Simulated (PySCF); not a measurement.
# C4H11BFNS, a complex of two parts: NMR shifts

Wanted: the NMR shifts for `[BH3-][S+](C)CF` with `CC#N`.

Computed with PySCF 2.14.0; each step states its level. No surroundings beyond the atoms listed, unless a continuum is named. Atoms count from 0, parts from 1.

## (1) Starting point

19 atoms, charge 0, multiplicity 1; geometry: GFN2-xTB, MD frame. Parts: 1 = atoms 0–12, `[BH3-][S+](C)CF`, charge 0; 2 = atoms 13–18, `CC#N`, charge 0.

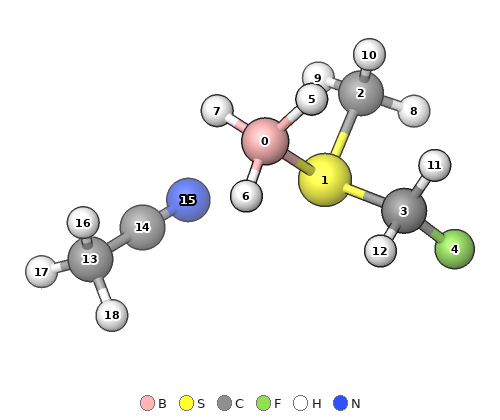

The starting geometry (boron pink, sulfur yellow, carbon grey, fluorine green, hydrogen white, nitrogen blue), atoms numbered.

## (2) Nuclear shieldings: 375 fs

What the job is given:

```
{"job": {"kind": "nmr", "xc": "PBE0", "basis": "pcSseg-1", "pop": false}, "charge": 0, "multiplicity": 1, "parts": [{"atoms": "0-12", "charge": 0, "multiplicity": 1}, {"atoms": "13-18", "charge": 0, "multiplicity": 1}]}
B     -0.028359    -0.751241     1.056306
S     -0.349659    -0.245144    -0.871788
C      1.362756    -0.381080    -1.635084
C     -1.114533    -1.805414    -1.390552
F     -1.625990    -1.791697    -2.640998
H      0.581915    -1.862677     0.929734
H     -1.107658    -0.713042     1.484079
H      0.658603     0.193843     1.370646
H      1.162837    -0.608143    -2.725338
H      1.799750     0.610921    -1.492622
H      1.855519    -1.191668    -1.099803
H     -0.448065    -2.735556    -1.292163
H     -2.003879    -1.953135    -0.671162
C     -1.591781     3.344825     1.605164
C     -0.834275     3.225115     0.434157
N     -0.198791     3.051321    -0.531097
H     -1.142584     2.709602     2.361978
H     -1.674598     4.402623     1.836585
H     -2.650726     3.044599     1.353831
```

With the program's defaults for keys left out, this is: GIAO PBE0/pcSseg-1 NMR shielding, non-relativistic, gas phase.

Launch:

```
OMP_NUM_THREADS=1 python cluster_run.py task.json out
```

This one command runs all jobs of the session in turn.

Standard output:

```text
coarse grid: 16024 points
cycle   1  E = -735.8729171555  dE =  4.489e-01  |g| = 6.578e-01  |ddm| = 3.609e+00
cycle   2  E = -735.7085216971  dE =  1.644e-01  |g| = 1.128e+00  |ddm| = 1.338e+00
cycle   3  E = -735.9629533950  dE = -2.544e-01  |g| = 2.417e-01  |ddm| = 8.534e-01
cycle   4  E = -735.9754210058  dE = -1.247e-02  |g| = 6.951e-02  |ddm| = 1.901e-01
cycle   5  E = -735.9763256387  dE = -9.046e-04  |g| = 1.981e-02  |ddm| = 5.473e-02
cycle   6  E = -735.9764133902  dE = -8.775e-05  |g| = 3.507e-03  |ddm| = 1.725e-02
cycle   7  E = -735.9764163919  dE = -3.002e-06  |g| = 9.255e-04  |ddm| = 4.349e-03
final grid: 149480 points
cycle   8  E = -736.0305230479  dE = -3.291e-05  |g| = 8.439e-03  |ddm| = 2.628e-02
cycle   9  E = -736.0305165655  dE =  6.482e-06  |g| = 1.015e-02  |ddm| = 1.434e-02
cycle  10  E = -736.0305406083  dE = -2.404e-05  |g| = 9.385e-04  |ddm| = 7.938e-03
cycle  11  E = -736.0305407907  dE = -1.824e-07  |g| = 3.085e-04  |ddm| = 8.190e-04
cycle  12  E = -736.0305408034  dE = -1.273e-08  |g| = 1.933e-04  |ddm| = 3.066e-04
cycle  13  E = -736.0305408112  dE = -7.825e-09  |g| = 3.313e-05  |ddm| = 1.352e-04
cycle  14  E = -736.0305408115  dE = -2.349e-10  |g| = 7.983e-06  |ddm| = 3.375e-05
converged SCF energy = -736.0305408115

GIAO shielding tensors (ppm)
atom      isotropic    diamagn.    paramagn.     s11        s22        s33       span
  0 B      124.180     196.676     -72.496    104.588    118.283    149.670     45.083
  1 S      434.939    1062.218    -627.279    311.236    400.076    593.506    282.270
  2 C      149.062     256.067    -107.005    124.100    140.648    182.439     58.339
  3 C       83.705     248.766    -165.061     38.991     79.279    132.845     93.853
  4 F      386.327     469.883     -83.556    325.916    377.232    455.834    129.918
  5 H       28.982      32.724      -3.742     25.723     27.371     33.851      8.128
  6 H       30.109      35.247      -5.138     26.906     28.395     35.026      8.121
  7 H       29.185      35.128      -5.944     26.117     28.029     33.409      7.292
  8 H       27.856      29.698      -1.843     22.869     26.063     34.636     11.767
  9 H       28.568      32.278      -3.709     23.437     27.039     35.229     11.792
 10 H       29.368      32.506      -3.138     25.440     27.903     34.761      9.321
 11 H       25.467      29.348      -3.881     21.092     26.871     28.438      7.345
 12 H       25.053      29.802      -4.749     19.747     26.565     28.846      9.098
 13 C      186.248     251.594     -65.346    178.983    181.135    198.626     19.643
 14 C       56.905     267.283    -210.378    -61.305    -58.312    290.333    351.638
 15 N      -35.559     342.226    -377.786   -207.321   -199.424    300.068    507.389
 16 H       29.204      31.624      -2.420     24.179     28.571     34.863     10.684
 17 H       29.756      23.053       6.703     24.766     27.355     37.147     12.381
 18 H       28.637      28.885      -0.248     24.261     27.121     34.529     10.268

== part 1 alone, relaxed ==
coarse grid: 10928 points
cycle   1  E = -603.3572090466  dE =  3.315e-01  |g| = 5.508e-01  |ddm| = 2.947e+00
cycle   2  E = -603.3276527919  dE =  2.956e-02  |g| = 7.172e-01  |ddm| = 9.584e-01
cycle   3  E = -603.4274185686  dE = -9.977e-02  |g| = 7.597e-02  |ddm| = 4.971e-01
cycle   4  E = -603.4285642853  dE = -1.146e-03  |g| = 2.707e-02  |ddm| = 8.350e-02
cycle   5  E = -603.4287490115  dE = -1.847e-04  |g| = 5.230e-03  |ddm| = 2.826e-02
cycle   6  E = -603.4287558227  dE = -6.811e-06  |g| = 1.098e-03  |ddm| = 7.264e-03
final grid: 99952 points
cycle   7  E = -603.4662500669  dE = -3.329e-05  |g| = 8.402e-03  |ddm| = 2.495e-02
cycle   8  E = -603.4662434569  dE =  6.610e-06  |g| = 1.022e-02  |ddm| = 1.353e-02
cycle   9  E = -603.4662668547  dE = -2.340e-05  |g| = 8.578e-04  |ddm| = 7.532e-03
cycle  10  E = -603.4662670027  dE = -1.480e-07  |g| = 1.947e-04  |ddm| = 7.542e-04
cycle  11  E = -603.4662670087  dE = -6.007e-09  |g| = 6.330e-05  |ddm| = 1.831e-04
cycle  12  E = -603.4662670096  dE = -9.488e-10  |g| = 1.573e-05  |ddm| = 7.856e-05
converged SCF energy = -603.4662670096

GIAO shielding tensors (ppm)
atom      isotropic    diamagn.    paramagn.     s11        s22        s33       span
  0 B      128.753     191.265     -62.513    107.146    122.587    156.525     49.380
  1 S      467.177    1057.243    -590.066    319.971    451.508    630.053    310.081
  2 C      158.093     253.263     -95.171    132.182    151.880    190.216     58.034
  3 C       86.273     247.660    -161.388     42.751     82.219    133.848     91.096
  4 F      397.853     471.510     -73.656    326.487    398.939    468.134    141.647
  5 H       30.539      31.054      -0.515     27.173     28.817     35.626      8.453
  6 H       30.045      30.273      -0.228     26.322     27.952     35.860      9.538
  7 H       29.735      30.192      -0.457     26.772     27.492     34.941      8.168
  8 H       29.086      30.108      -1.022     23.685     27.308     36.265     12.580
  9 H       29.329      29.815      -0.486     24.799     26.261     36.927     12.127
 10 H       29.805      31.018      -1.213     25.750     27.947     35.717      9.967
 11 H       26.669      30.168      -3.499     21.876     28.501     29.629      7.753
 12 H       25.988      29.196      -3.208     21.133     26.960     29.870      8.737

== part 2 alone, relaxed ==
coarse grid: 5096 points
cycle   1  E = -132.5190691136  dE =  2.819e-01  |g| = 4.011e-01  |ddm| = 2.136e+00
cycle   2  E = -132.3929403004  dE =  1.261e-01  |g| = 8.652e-01  |ddm| = 1.013e+00
cycle   3  E = -132.5592501783  dE = -1.663e-01  |g| = 7.311e-02  |ddm| = 6.486e-01
cycle   4  E = -132.5604761423  dE = -1.226e-03  |g| = 2.293e-02  |ddm| = 6.605e-02
cycle   5  E = -132.5605976251  dE = -1.215e-04  |g| = 3.749e-03  |ddm| = 1.823e-02
cycle   6  E = -132.5606008755  dE = -3.250e-06  |g| = 7.325e-04  |ddm| = 3.120e-03
final grid: 49528 points
cycle   7  E = -132.5768184924  dE = -1.168e-05  |g| = 4.656e-03  |ddm| = 1.370e-02
cycle   8  E = -132.5768188994  dE = -4.070e-07  |g| = 4.526e-03  |ddm| = 6.393e-03
cycle   9  E = -132.5768238066  dE = -4.907e-06  |g| = 4.399e-04  |ddm| = 2.921e-03
cycle  10  E = -132.5768238417  dE = -3.506e-08  |g| = 2.079e-04  |ddm| = 4.207e-04
cycle  11  E = -132.5768238502  dE = -8.535e-09  |g| = 4.498e-05  |ddm| = 1.368e-04
cycle  12  E = -132.5768238507  dE = -4.722e-10  |g| = 4.053e-06  |ddm| = 3.010e-05
converged SCF energy = -132.5768238507

GIAO shielding tensors (ppm)
atom      isotropic    diamagn.    paramagn.     s11        s22        s33       span
  0 C      186.257     249.547     -63.289    179.831    179.863    199.077     19.247
  1 C       66.774     260.818    -194.044    -45.937    -45.936    292.195    338.132
  2 N      -31.992     339.798    -371.790   -203.598   -203.560    311.181    514.780
  3 H       29.796      28.302       1.494     25.204     27.740     36.445     11.241
  4 H       29.796      28.302       1.494     25.203     27.740     36.445     11.242
  5 H       29.794      28.302       1.492     25.203     27.737     36.442     11.239
```

Wall time 39 s (1 thread of Arm Neoverse V1, shared host); peak memory 0.89 GiB.

Shifts follow as δ = σ(reference) − σ, with reference shieldings (ppm) from runs at the same level and on the same kind of geometry: 1H TMS 31.72, 13C TMS 186.9, 19F CFCl3 170.9, 15N NH3 267.7, 11B BF3·OEt2 100.1, 33S CS2 504. The references are single molecules in the gas phase, so shifts against H2O, NH3, PH3, H3PO4 or CFCl3 are not on the usual liquid scales and can be off by tens of ppm. Each atom is listed at this fixed geometry, with no averaging over motion; a spectrum would average atoms that exchange fast.

```csv
atoms,environment,σ (ppm),δ (ppm)
C14,"carbon bonded to C, N",56.9,130.0
C3,"carbon bonded to F, S, 2 H",83.7,103.2
C2,"carbon bonded to S, 3 H",149.1,37.9
C13,"carbon bonded to C, 3 H",186.2,0.7
H12,"hydrogen on a carbon bonded to F, S",25.05,6.66
H11,"hydrogen on a carbon bonded to F, S",25.47,6.25
H8,hydrogen on a carbon bonded to S,27.86,3.86
H9,hydrogen on a carbon bonded to S,28.57,3.15
H18,hydrogen on a carbon bonded to C,28.64,3.08
H5,hydrogen on a boron bonded to S,28.98,2.74
H7,hydrogen on a boron bonded to S,29.18,2.53
H16,hydrogen on a carbon bonded to C,29.20,2.51
H10,hydrogen on a carbon bonded to S,29.37,2.35
H17,hydrogen on a carbon bonded to C,29.76,1.96
H6,hydrogen on a boron bonded to S,30.11,1.61
B0,"boron bonded to S, 3 H",124.2,-24.1
S1,"sulfur bonded to 2 C, B",435,69
F4,fluorine bonded to C,386.3,-215.4
N15,nitrogen bonded to C,-35.6,303.3
```

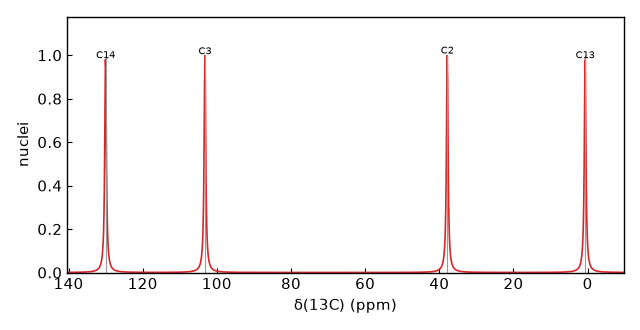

13C lines at the computed shifts, without couplings. Lines are broadened to a width of 0.52 ppm (Lorentzian).

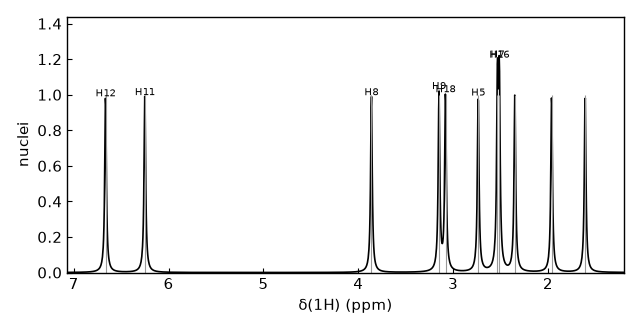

1H lines at the computed shifts, without couplings. Lines are broadened to a width of 0.02 ppm (Lorentzian).

## (3) Shielding tensors: 600 fs

What the job is given:

```
{"job": {"kind": "nmr", "xc": "PBE0", "basis": "pcSseg-1", "pop": false}, "charge": 0, "multiplicity": 1, "parts": [{"atoms": "0-12", "charge": 0, "multiplicity": 1}, {"atoms": "13-18", "charge": 0, "multiplicity": 1}]}
B      0.073392    -0.850262     1.107972
S     -0.349937    -0.564389    -0.799417
C      1.265446    -0.896154    -1.615553
C     -1.340044    -2.091792    -1.156254
F     -1.436074    -2.202538    -2.484164
H      0.640256    -1.882247     1.103919
H     -1.056883    -0.999841     1.565619
H      0.524371     0.089641     1.595448
H      1.138001    -0.944240    -2.641608
H      1.748670     0.096912    -1.435823
H      1.725623    -1.771504    -1.256980
H     -0.916768    -2.936433    -0.707980
H     -2.382952    -1.950480    -0.724869
C     -1.337963     3.033013     1.091122
C     -0.546421     2.812240    -0.074985
N      0.077238     2.805716    -1.023202
H     -1.182489     2.147771     1.814751
H     -0.894337     3.943208     1.588337
H     -2.396836     3.147889     0.995894
```

Level: GIAO PBE0/pcSseg-1 NMR shielding, non-relativistic, gas phase.

Standard output:

```text
coarse grid: 16024 points
cycle   1  E = -735.8622070687  dE =  6.369e-01  |g| = 6.682e-01  |ddm| = 3.657e+00
cycle   2  E = -735.7211080055  dE =  1.411e-01  |g| = 1.081e+00  |ddm| = 1.340e+00
cycle   3  E = -735.9581878116  dE = -2.371e-01  |g| = 2.274e-01  |ddm| = 8.334e-01
cycle   4  E = -735.9693479949  dE = -1.116e-02  |g| = 6.471e-02  |ddm| = 1.830e-01
cycle   5  E = -735.9701313963  dE = -7.834e-04  |g| = 1.884e-02  |ddm| = 5.096e-02
cycle   6  E = -735.9702059863  dE = -7.459e-05  |g| = 3.812e-03  |ddm| = 1.611e-02
cycle   7  E = -735.9702093543  dE = -3.368e-06  |g| = 7.888e-04  |ddm| = 4.523e-03
final grid: 149480 points
cycle   8  E = -736.0248888357  dE = -4.238e-05  |g| = 9.233e-03  |ddm| = 2.744e-02
cycle   9  E = -736.0248826578  dE =  6.178e-06  |g| = 1.081e-02  |ddm| = 1.476e-02
cycle  10  E = -736.0249094863  dE = -2.683e-05  |g| = 9.263e-04  |ddm| = 8.177e-03
cycle  11  E = -736.0249096750  dE = -1.886e-07  |g| = 1.869e-04  |ddm| = 9.289e-04
cycle  12  E = -736.0249096790  dE = -3.990e-09  |g| = 1.104e-04  |ddm| = 1.902e-04
cycle  13  E = -736.0249096812  dE = -2.231e-09  |g| = 4.781e-05  |ddm| = 9.723e-05
cycle  14  E = -736.0249096817  dE = -4.902e-10  |g| = 9.422e-06  |ddm| = 3.765e-05
converged SCF energy = -736.0249096817

GIAO shielding tensors (ppm)
atom      isotropic    diamagn.    paramagn.     s11        s22        s33       span
  0 B      131.857     194.746     -62.889    113.341    124.206    158.023     44.682
  1 S      438.090    1062.207    -624.117    280.190    421.206    612.875    332.685
  2 C      160.610     255.348     -94.737    137.689    152.946    191.197     53.508
  3 C       89.637     249.608    -159.972     50.898     79.565    138.447     87.549
  4 F      403.546     470.401     -66.855    345.579    388.090    476.970    131.391
  5 H       30.419      33.744      -3.324     26.463     28.849     35.946      9.483
  6 H       29.858      33.650      -3.792     27.084     27.546     34.943      7.859
  7 H       30.192      34.713      -4.521     26.923     29.745     33.908      6.985
  8 H       30.523      33.013      -2.491     25.465     28.168     37.935     12.471
  9 H       28.219      32.575      -4.356     22.662     26.718     35.276     12.614
 10 H       30.418      33.144      -2.726     26.265     28.003     36.985     10.720
 11 H       27.398      32.011      -4.613     22.784     28.982     30.428      7.645
 12 H       25.429      30.035      -4.607     21.179     25.767     29.340      8.162
 13 C      183.960     251.096     -67.136    176.299    179.566    196.014     19.715
 14 C       65.540     260.991    -195.451    -49.669    -43.017    289.305    338.974
 15 N      -27.481     341.148    -368.629   -192.698   -191.339    301.595    494.293
 16 H       27.986      31.258      -3.272     22.513     27.836     33.609     11.096
 17 H       28.670      23.738       4.932     23.661     26.488     35.859     12.197
 18 H       30.140      27.747       2.392     26.185     27.195     37.039     10.854
```

Wall time 28 s (1 thread of Arm Neoverse V1, shared host); peak memory 0.9 GiB.

In short: δ C14 121.4, C3 97.3, C2 26.3, C13 3.0, H12 6.29, H11 4.32 ppm.

## (4) Nuclear shieldings: 825 fs

What the job is given:

```
{"job": {"kind": "nmr", "xc": "PBE0", "basis": "pcSseg-1", "pop": false}, "charge": 0, "multiplicity": 1, "parts": [{"atoms": "0-12", "charge": 0, "multiplicity": 1}, {"atoms": "13-18", "charge": 0, "multiplicity": 1}]}
B     -0.093253    -0.584968     1.216473
S     -0.602064    -0.404218    -0.678769
C      0.952155    -0.251274    -1.511411
C     -0.953518    -2.167706    -1.155793
F     -1.521675    -2.354423    -2.400150
H      0.798747    -1.305280     1.351010
H     -1.078063    -1.160124     1.600919
H      0.080041     0.606800     1.410828
H      0.991213    -0.677604    -2.533890
H      1.163933     0.817271    -1.458147
H      1.715282    -0.789579    -0.884460
H     -0.106709    -2.821100    -1.033348
H     -1.699505    -2.565005    -0.389322
C     -0.827412     3.302443     0.889777
C      0.133125     3.131108    -0.209711
N      0.831784     3.161584    -1.113383
H     -1.158331     2.298992     1.190707
H     -0.246388     3.829132     1.636312
H     -1.700415     3.941166     0.619329
```

Level: GIAO PBE0/pcSseg-1 NMR shielding, non-relativistic, gas phase.

Standard output:

```text
coarse grid: 16024 points
cycle   1  E = -735.8650569067  dE =  5.398e-01  |g| = 6.749e-01  |ddm| = 3.642e+00
cycle   2  E = -735.7021121038  dE =  1.629e-01  |g| = 1.139e+00  |ddm| = 1.293e+00
cycle   3  E = -735.9616928816  dE = -2.596e-01  |g| = 2.145e-01  |ddm| = 7.968e-01
cycle   4  E = -735.9714463733  dE = -9.753e-03  |g| = 7.170e-02  |ddm| = 1.754e-01
cycle   5  E = -735.9724120625  dE = -9.657e-04  |g| = 2.052e-02  |ddm| = 5.229e-02
cycle   6  E = -735.9725000729  dE = -8.801e-05  |g| = 3.919e-03  |ddm| = 1.723e-02
cycle   7  E = -735.9725036921  dE = -3.619e-06  |g| = 8.139e-04  |ddm| = 4.860e-03
final grid: 149480 points
cycle   8  E = -736.0288010914  dE = -4.083e-05  |g| = 9.677e-03  |ddm| = 2.946e-02
cycle   9  E = -736.0287931672  dE =  7.924e-06  |g| = 1.173e-02  |ddm| = 1.570e-02
cycle  10  E = -736.0288234456  dE = -3.028e-05  |g| = 1.257e-03  |ddm| = 8.599e-03
cycle  11  E = -736.0288237573  dE = -3.117e-07  |g| = 2.327e-04  |ddm| = 1.016e-03
cycle  12  E = -736.0288237659  dE = -8.599e-09  |g| = 8.479e-05  |ddm| = 2.383e-04
cycle  13  E = -736.0288237675  dE = -1.572e-09  |g| = 3.405e-05  |ddm| = 9.792e-05
cycle  14  E = -736.0288237677  dE = -2.208e-10  |g| = 1.462e-05  |ddm| = 3.005e-05
converged SCF energy = -736.0288237677

GIAO shielding tensors (ppm)
atom      isotropic    diamagn.    paramagn.     s11        s22        s33       span
  0 B      126.824     194.402     -67.578    101.268    127.267    151.936     50.668
  1 S      465.615    1061.154    -595.539    271.866    469.236    655.743    383.878
  2 C      156.389     259.115    -102.726    134.370    150.172    184.624     50.254
  3 C       80.636     247.829    -167.193     37.048     76.167    128.693     91.645
  4 F      389.876     469.224     -79.348    323.589    372.960    473.080    149.490
  5 H       30.512      33.842      -3.330     27.479     29.312     34.744      7.265
  6 H       29.624      32.810      -3.186     26.080     27.506     35.287      9.207
  7 H       29.182      34.834      -5.651     24.443     29.403     33.701      9.258
  8 H       28.566      31.242      -2.675     23.817     26.291     35.591     11.774
  9 H       27.512      35.234      -7.722     20.865     25.800     35.871     15.006
 10 H       28.742      33.185      -4.443     24.242     27.370     34.614     10.373
 11 H       26.644      31.012      -4.368     22.127     28.402     29.403      7.276
 12 H       25.401      29.195      -3.794     20.317     26.876     29.009      8.692
 13 C      179.797     249.336     -69.539    166.724    179.153    193.514     26.790
 14 C       61.639     262.032    -200.393    -52.628    -48.383    285.928    338.556
 15 N      -31.069     338.425    -369.494   -213.892   -189.198    309.883    523.775
 16 H       28.677      32.448      -3.771     22.337     28.300     35.394     13.057
 17 H       29.597      25.921       3.676     24.994     27.482     36.316     11.322
 18 H       28.863      24.605       4.258     24.845     26.089     35.654     10.809
```

Run time: 28 s. Hardware: 1 thread of Arm Neoverse V1, shared host; peak memory 1 GiB.

In short: δ C14 125.3, C3 106.3, C2 30.5, C13 7.1, H12 6.32, H11 5.07 ppm.

[end of part 1 of 2]
